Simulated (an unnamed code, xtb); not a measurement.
## Ligand exchange: BH(CH3)Cl + C4H10S → BH(CH3)(SH) + C4H9Cl

Species: BH(CH3)Cl, singlet; C4H10S (1-butanethiol) `CCCCS`, singlet; BH(CH3)(SH), singlet; C4H9Cl (1-chlorobutane) `CCCCCl`, singlet. The partners trade Cl for SH: B–Cl and C–SH bonds give way to B–SH and C–Cl.

Shapes, held fixed at every level: PBE0-D4/def2-TZVP. Flexible molecules stand in one conformer, not always the lowest. Programs: unnamed code, xtb 6.7.1, xtb 6.7.1 later snapshot. The zero-point and thermal change to 298 K, harmonic and unscaled (PBE0-D4/def2-TZVP), is +1.4 kJ/mol.

```tsv
level	kind	ΔH(298 K) (kJ/mol)	less CCSD(T)/CBS estimate
GFN0-xTB	semi-empirical	+57.8	+44.2
HF/def2-TZVPP	Hartree–Fock	+18.9	+5.3
r2SCAN-D4/def2-TZVPP	meta-GGA	+10.6	-3.0
PBE0-D4/def2-TZVPP	global hybrid	+10.9	-2.7
B2PLYP/def2-TZVPP	double hybrid	+13.2	-0.4
MP2/def2-SVP	perturbation theory	+17.7	+4.1
CCSD/def2-SVP	coupled cluster or CI	+16.5	+2.9
CCSD(T)/def2-TZVPP	coupled cluster or CI	+13.6	0.0
CCSD(T)/CBS estimate	coupled cluster or CI	+13.6	0.0
```

The highest level, CCSD(T)/CBS estimate, gives ΔH(298 K) = +13.6 kJ/mol; the levels span +10.6 to +57.8. The column of differences is taken from that level and isn't an error. No measured value is set beside it here. The CBS estimate extrapolates MP2 from def2-TZVPP and def2-QZVPP and adds CCSD(T) − MP2 in the triple-zeta set, cores frozen.

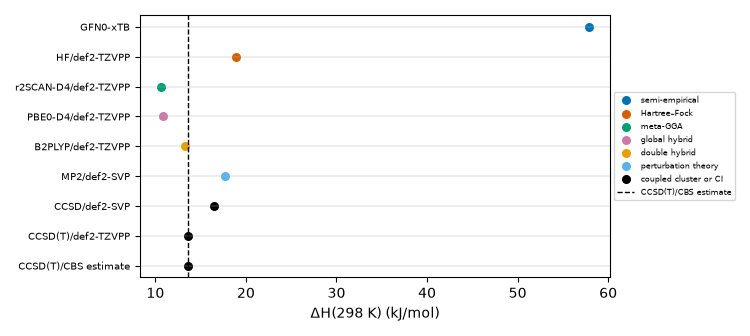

The values of the table, level by level.

Timing: PBE0-D4/def2-TZVP vibrational analysis in the unnamed code (4 runs, 7 to 15 atoms), 52 s to 4.7 min each on 2 to 4 threads. The times give a sense of scale. Some hosts were shared, and the unnamed code was a development build.
